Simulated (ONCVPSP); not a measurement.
## Ga: pseudopotential generation

- system: gallium (Ga, Z = 31), core [Ar], reference valence 3d10 4s1.5 4p1.5, valence charge 13.
- method: ONCV potential, LDA (Perdew-Wang 92), scalar-relativistic, made with ONCVPSP 4.0.1

### Results in brief

- outcome: generated, with a ghost state
- cutoffs needed: 60 Ha and 108 Ha (the cutoffs at which the residual kinetic energy of the hardest occupied pseudo-wave falls to 1 and 0.1 mHa per electron)
- ghost test: GHOST(-) flagged for s at -81.6 eV; GHOST(+) flagged for p at 81.6 eV
- largest excitation error: -5.3 meV (all-electron minus pseudo) for 3d10 4s1 4p0, out of 4 test configurations
- rms error of d²Exc/dni dnj: 6.11 mHa without and 0.29 mHa with the model core
- clearest signs, in the scattering phases, of states that the all-electron atom lacks: p near 3.0 Ha
- range over which the phases arctan(r R′/R) at the test radius agree within 0.05 rad (a looser test near the poles than one of phase shifts): s: over the whole range computed; p: up to about 2.8 Ha; d: over the whole range computed; f: not judged, local potential alone
- hardware: 1 CPU thread, shared host
- wall time: 5.9 s

### Remarks

The potential has a bound ghost state, so it can't be used as it stands.

### Input file
```
# ATOM AND REFERENCE CONFIGURATION
# atsym  z   nc   nv     iexc    psfile
  Ga 31.00    5    3  -001012      upf
#
#   n    l    f
    1    0    2.00
    2    0    2.00
    2    1    6.00
    3    0    2.00
    3    1    6.00
    3    2   10.00
    4    0    1.50
    4    1    1.50
#
# PSEUDOPOTENTIAL AND OPTIMIZATION
# lmax
    2
#
#   l,   rc,      ep,       ncon, nbas, qcut
    0    1.60    0.00    4    7    4.80
    1    1.75    0.00    4    8    5.20
    2    1.20    0.00    4    9   11.40
#
# LOCAL POTENTIAL
# lloc, lpopt,  rc(5),   dvloc0
    4    5    1.00    0.00
#
# VANDERBILT-KLEINMAN-BYLANDER PROJECTORs
# l, nproj, debl
    0    2    3.10
    1    2    1.40
    2    2    2.90
#
# MODEL CORE CHARGE
# icmod, fcfact, rcfact
    4    0.50    0.00
#
# LOG DERIVATIVE ANALYSIS
# epsh1, epsh2, depsh
   -2.00    5.00    0.02
#
# OUTPUT GRID
# rlmax, drl
    6.00    0.01
#
# TEST CONFIGURATIONS
# ncnf
    4
# nvcnf
#   n    l    f
    3
    3    2   10.00
    4    0    2.00
    4    1    1.00
#
    3
    3    2   10.00
    4    0    2.00
    4    1    0.00
#
    3
    3    2   10.00
    4    0    1.00
    4    1    0.00
#
    3
    3    2   10.00
    4    0    2.00
    4    1    0.50
#
```

Run as:
```bash
oncvpsp.x < Ga.dat > Ga.out
```

### The program's output (extracts)
```
ONCVPSP  (Optimized Norm-Conservinng Vanderbilt PSeudopotential)
scalar-relativistic version 4.0.1

#   n    l    f        energy (Ha)
    1    0    2.00    -3.7527213E+02
    2    0    2.00    -4.6341387E+01
    2    1    6.00    -4.0393494E+01
    3    0    2.00    -5.4545079E+00
    3    1    6.00    -3.6619847E+00
    3    2   10.00    -7.4859112E-01
    4    0    1.50    -3.5823724E-01
    4    1    1.50    -1.1508793E-01

Reference configufation results
  iterations    28
  all-electron total energy (Ha)   -1.94100201D+03

Begin loop to  construct optimized pseudo wave functions
and semi-local pseudopoentials for all angular momenta

   Wellstate for l =  0  n =  6
     eigenvalue =   2.7418
     asymptotic potential =   3.2418
     half-point radius =  3.3700

Calculating optimized projector #   1

 for l=   0

    Fraction of norm inside rc  0.216790
    Optimizing pswf for qcut=   4.79 a_B^-1,  ecut=  11.50 Ha
    Residual kinetic energy error=  1.02D-04 Ha

    Energy error per electron        Cutoff
         Ha          eV             Ha
         0.01000     0.27211        5.15
         0.00100     0.02721        7.65
         0.00010     0.00272       12.90
         0.00001     0.00027       46.83

Calculating optimized projector #   2

 for l=   0

    Fraction of norm inside rc  0.102806
    Optimizing pswf for qcut=   4.79 a_B^-1,  ecut=  11.50 Ha
    Residual kinetic energy error=  6.02D-03 Ha

    Energy error per electron        Cutoff
         Ha          eV             Ha
         0.01000     0.27211       10.54
         0.00100     0.02721       15.26
         0.00010     0.00272       50.89
         0.00001     0.00027       66.72

   Wellstate for l =  1  n =  5
     eigenvalue =   1.2849
     asymptotic potential =   1.7849
     half-point radius =  3.3962

Calculating optimized projector #   1

 for l=   1

    Fraction of norm inside rc  0.111424
    Optimizing pswf for qcut=   5.19 a_B^-1,  ecut=  13.49 Ha
    Residual kinetic energy error=  2.83D-05 Ha

    Energy error per electron        Cutoff
         Ha          eV             Ha
         0.01000     0.27211        1.49
         0.00100     0.02721        5.32
         0.00010     0.00272        8.57
         0.00001     0.00027       51.84

Calculating optimized projector #   2

 for l=   1

    Fraction of norm inside rc  0.204586
    Optimizing pswf for qcut=   5.19 a_B^-1,  ecut=  13.49 Ha
    Residual kinetic energy error=  5.71D-03 Ha

    Energy error per electron        Cutoff
         Ha          eV             Ha
         0.01000     0.27211        6.76
         0.00100     0.02721       56.97
         0.00010     0.00272       87.01
         0.00001     0.00027      109.78

   Wellstate for l =  2  n =  5
     eigenvalue =   2.1514
     asymptotic potential =   2.6514
     half-point radius =  3.2263

Calculating optimized projector #   1

 for l=   2

    Fraction of norm inside rc  0.841071
    Optimizing pswf for qcut=  11.39 a_B^-1,  ecut=  64.87 Ha
    Residual kinetic energy error=  2.48D-04 Ha

    Energy error per electron        Cutoff
         Ha          eV             Ha
         0.01000     0.27211       52.05
         0.00100     0.02721       59.89
         0.00010     0.00272      107.89
         0.00001     0.00027      219.40

Calculating optimized projector #   2

 for l=   2

    Fraction of norm inside rc  0.061949
    Optimizing pswf for qcut=  11.39 a_B^-1,  ecut=  64.87 Ha
    Residual kinetic energy error=  3.19D-04 Ha

    Energy error per electron        Cutoff
         Ha          eV             Ha
         0.01000     0.27211       49.99
         0.00100     0.02721       60.22
         0.00010     0.00272       89.35
         0.00001     0.00027      246.04

Construct Vanderbilt / Kleinmman-Bylander projectors

B matrix Hermiticity error, ll=   0
   1   2   -1.7468E-04

  Orthonormal projector coefficients  1.0529E+01  4.9185E+00

B matrix Hermiticity error, ll=   1
   1   2    5.5417E-05

  Orthonormal projector coefficients  9.7112E+00  2.2885E+00

B matrix Hermiticity error, ll=   2
   1   2   -3.5020E-04

  Orthonormal projector coefficients -1.2056E+01 -4.1622E+00

Model core correction analysis
  based on d2Exc/dn_idn_j

d2excae - all-electron derivatives

   -2.984196D-02   -6.540838D-03   -2.945331D-03
   -6.540098D-03   -3.029153D-02   -2.336079D-02
   -2.945115D-03   -2.335929D-02   -2.627379D-02

d2excps - pseudofunction derivatives with no core correction

   -4.809948D-02   -7.356983D-03   -3.143914D-03
   -7.356223D-03   -3.137932D-02   -2.384878D-02
   -3.143721D-03   -2.384743D-02   -2.648744D-02

rms 2nd derivative error    6.114221E-03

rmatch, rhocmatch    0.5676   44.5753

Coarse scan for minimum error
  matrix elements: rms 2nd-derivative errors (mHa)
  column index : amplitude prefactor to rhocmatch
  row index : scale prefactor to rmatch

         1.500  2.000  2.500  3.000  3.500  4.000  4.500  5.000  5.500  6.000

  1.0    5.509  5.365  5.235  5.117  5.007  4.905  4.809  4.718  4.633  4.552
  1.1    5.245  5.038  4.851  4.681  4.525  4.380  4.244  4.116  3.996  3.882
  1.2    4.926  4.644  4.392  4.163  3.953  3.759  3.579  3.411  3.253  3.104
  1.3    4.557  4.191  3.866  3.573  3.307  3.062  2.837  2.628  2.433  2.250
  1.4    4.144  3.689  3.289  2.932  2.610  2.317  2.050  1.805  1.579  1.372
  1.5    3.698  3.153  2.679  2.261  1.890  1.558  1.261  0.999  0.774  0.595
  1.6    3.229  2.598  2.057  1.589  1.183  0.838  0.570  0.436  0.491  0.659
  1.7    2.750  2.040  1.444  0.946  0.559  0.397  0.556  0.824  1.099  1.360
  1.8    2.272  1.495  0.865  0.419  0.449  0.790  1.146  1.477  1.779  2.055
  1.9    1.805  0.978  0.386  0.490  0.940  1.367  1.750  2.094  2.403  2.682

Nelder-Mead iteration
 converged in  11 steps
amplitude prefactor, scale prefactor
    2.2021    2.0256

Optimized Teter model core charge

d2excps - pseudofunction derivatives with core correction

   -2.983691D-02   -6.202778D-03   -2.757319D-03
   -6.201967D-03   -3.080201D-02   -2.364434D-02
   -2.757095D-03   -2.364296D-02   -2.641340D-02

rms 2nd derivative error    2.868023E-04

Pseudoatom total energy  -74.726672

Diagnostic tests using Vanderbilt-Kleinman-Bylander pseudopotentials
  1 or more projectors used as specified by nproj input data

   l    rcore       rmatch      e in        delta e   norm test  slope test

   0   1.6073972   1.6562013  -0.3582372  -0.0000004   1.0000375   1.0000237
run_diag: lschvkbbe ERROR   2   1   0  60  2.74176277E+00  2.41758649E+00
   0   1.6073972   1.6562013   2.7417628  -0.3241763   0.1120378   0.2357143

   1   1.7582998   1.8116856  -0.1150879   0.0000015   1.0000193   1.0000144
   1   1.7582998   1.8116856   1.2849121   0.0000101   1.0001794   1.0001794

   2   1.2062023   1.2428252  -0.7485911  -0.0000095   1.0001743   1.0001924
   2   1.2062023   1.2428252   2.1514089   0.0000664   1.0002945   1.0002945

 Testing for bound ghosts
   n   l    E NL Schr. Eq   E Basis Diag.   E Cutoff

       0                       -2.998448     71.94  WARNING - GHOST(-)
   1   0       -0.358238       -0.340288     71.94

   2   1       -0.115086       -0.070930     96.98

   3   2       -0.748601       -0.747260    304.94

 Testing for highly-localized positive-energy ghosts
       l    <radius>/rc     E Basis Diag.   E Cutoff

       1        0.702273        2.997220     96.98  WARNING - GHOST(+)

Test configuration 0

   n   l     f        eae           eps        diff
   1   0  2.0000 -375.27212750
   2   0  2.0000  -46.34138732
   2   1  6.0000  -40.39349447
   3   0  2.0000   -5.45450793
   3   1  6.0000   -3.66198467
   3   2 10.0000   -0.74859112   -0.74860059   -9.47D-06
   4   0  1.5000   -0.35823724   -0.35823766   -4.19D-07
   4   1  1.5000   -0.11508793   -0.11508640    1.53D-06

    Total energies and differences
      AE_ref= -1.94100201D+03  AE_tst= -1.94100201D+03  dif=  0.00D+00
      PS_ref= -7.47266716D+01  PS_tst= -7.47266716D+01  dif= -8.53D-14
      PSP excitation error=  8.53D-14

Test configuration 1

   n   l     f        eae           eps        diff
   1   0  2.0000 -375.23552841
   2   0  2.0000  -46.30634082
   2   1  6.0000  -40.35840439
   3   0  2.0000   -5.41814329
   3   1  6.0000   -3.62566127
   3   2 10.0000   -0.71319787   -0.71326945   -7.16D-05
   4   0  2.0000   -0.33700069   -0.33697325    2.74D-05
   4   1  1.0000   -0.10043957   -0.10044090   -1.33D-06

    Total energies and differences
      AE_ref= -1.94100201D+03  AE_tst= -1.94112195D+03  dif= -1.20D-01
      PS_ref= -7.47266716D+01  PS_tst= -7.48466147D+01  dif= -1.20D-01
      PSP excitation error=  3.63D-06

Test configuration 2

   n   l     f        eae           eps        diff
   1   0  2.0000 -375.54539847
   2   0  2.0000  -46.61323029
   2   1  6.0000  -40.66569455
   3   0  2.0000   -5.72570955
   3   1  6.0000   -3.93332765
   3   2 10.0000   -1.02004809   -1.01895216    1.10D-03
   4   0  2.0000   -0.61200832   -0.61201093   -2.61D-06

    Total energies and differences
      AE_ref= -1.94100201D+03  AE_tst= -1.94090577D+03  dif=  9.62D-02
      PS_ref= -7.47266716D+01  PS_tst= -7.46303942D+01  dif=  9.63D-02
      PSP excitation error= -3.63D-05

Test configuration 3

   n   l     f        eae           eps        diff
   1   0  2.0000 -375.99646883
   2   0  2.0000  -47.05440791
   2   1  6.0000  -41.10772807
   3   0  2.0000   -6.17060971
   3   1  6.0000   -4.37812580
   3   2 10.0000   -1.46049178   -1.45712317    3.37D-03
   4   0  1.0000   -0.97284790   -0.97299913   -1.51D-04

    Total energies and differences
      AE_ref= -1.94100201D+03  AE_tst= -1.94011573D+03  dif=  8.86D-01
      PS_ref= -7.47266716D+01  PS_tst= -7.38402001D+01  dif=  8.86D-01
      PSP excitation error= -1.96D-04

Test configuration 4

   n   l     f        eae           eps        diff
   1   0  2.0000 -375.37889071
   2   0  2.0000  -46.44867219
   2   1  6.0000  -40.50087951
   3   0  2.0000   -5.56075579
   3   1  6.0000   -3.76832011
   3   2 10.0000   -0.85559787   -0.85522558    3.72D-04
   4   0  2.0000   -0.46661556   -0.46659310    2.25D-05
   4   1  0.5000   -0.21378435   -0.21379299   -8.64D-06

    Total energies and differences
      AE_ref= -1.94100201D+03  AE_tst= -1.94104413D+03  dif= -4.21D-02
      PS_ref= -7.47266716D+01  PS_tst= -7.47687820D+01  dif= -4.21D-02
      PSP excitation error= -7.97D-06
```

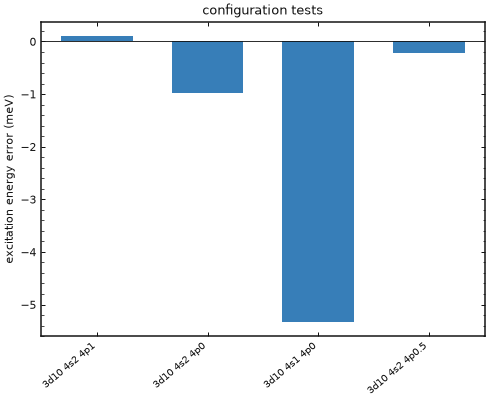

**Figure 1.** Errors, all-electron minus pseudo, of the energies of valence configurations relative to the unpolarised reference 3d10 4s1.5 4p1.5.

- Worst configuration: 3d10 4s1 4p0 (charge +2): the error is -5.3 meV on an all-electron energy of +24.12 eV relative to the reference, or 0.022 %.
- Errors in meV: 3d10 4s2 4p1: +0.1; 3d10 4s2 4p0: -1.0; 3d10 4s1 4p0: -5.3; 3d10 4s2 4p0.5: -0.2.
- Configurations within 10 meV and within 50 meV: 4 and 4 of 4. The potential isn't sound: its ghost test gives GHOST(-) flagged for s at -81.6 eV; GHOST(+) flagged for p at 81.6 eV.

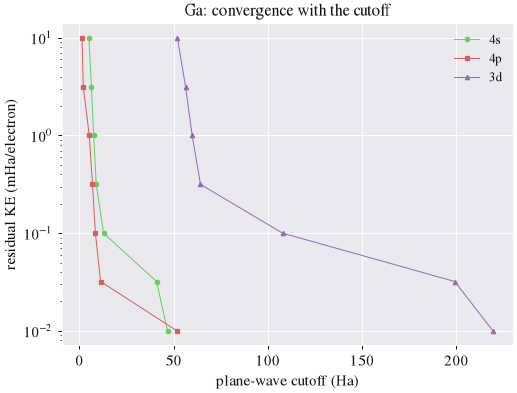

**Figure 2.** Residual kinetic energy of the pseudo-waves (the first of each channel, and further valence shells) beyond the plane-wave cutoff, as the generator prints it.

- Cutoffs for 1 mHa per electron: 3d: 60 Ha; 4s: 7.7 Ha; 4p: 5.3 Ha.
- Cutoffs for the occupied states: 60 Ha for 1 mHa and 108 Ha for 0.1 mHa per electron. The first is set by 3d.
- Hardest wave at 1 mHa per electron: 3d, with rc = 1.20 bohr and qcut = 11.4 1/bohr. The optimisation minimises, but can't always remove, the kinetic energy above qcut²/2 = 65.0 Ha, and a larger rc would as a rule soften the wave at some cost in transferability.

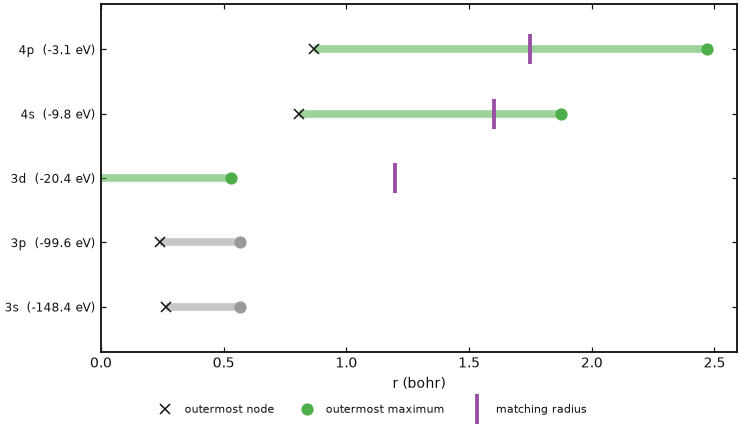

**Figure 3.** Outer shells of the all-electron reference atom: each bar runs from the outermost node (or the nucleus) to the outermost maximum of u(r); the tick is the radius chosen for the pseudo-wave. Shells without a tick have no pseudo-wave of their own. Levels, nodes and maxima are from ld1.x, scalar-relativistic.

- Radii against the shells: 3d: 1.20 bohr, outside the maximum; 4s: 1.60 bohr, between node and maximum; 4p: 1.75 bohr, between node and maximum.

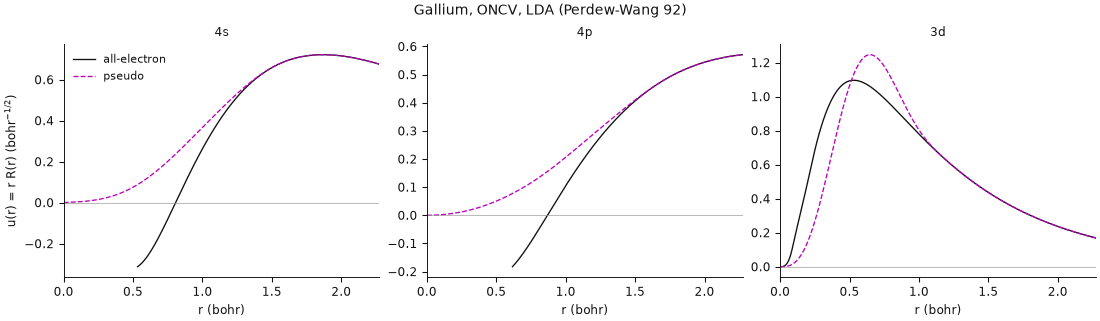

**Figure 4.** All-electron valence functions (solid) with their pseudo partners (dashed). The innermost oscillations of some all-electron curves aren't drawn. Reference configuration 3d10 4s1.5 4p1.5.

- Matching radii: 4s at 1.60 bohr; 4p at 1.75 bohr; 3d at 1.20 bohr. The curves merge smoothly, so the plot gives these only roughly.
- Nodes of the pseudo-waves: 4s has no node; 4p has no node; 3d has no node.
- Cutoffs needed: 60 Ha (loose) and 108 Ha (tight), as the cutoffs at which the residual kinetic energy of the hardest occupied pseudo-wave falls to 1 and 0.1 mHa per electron.
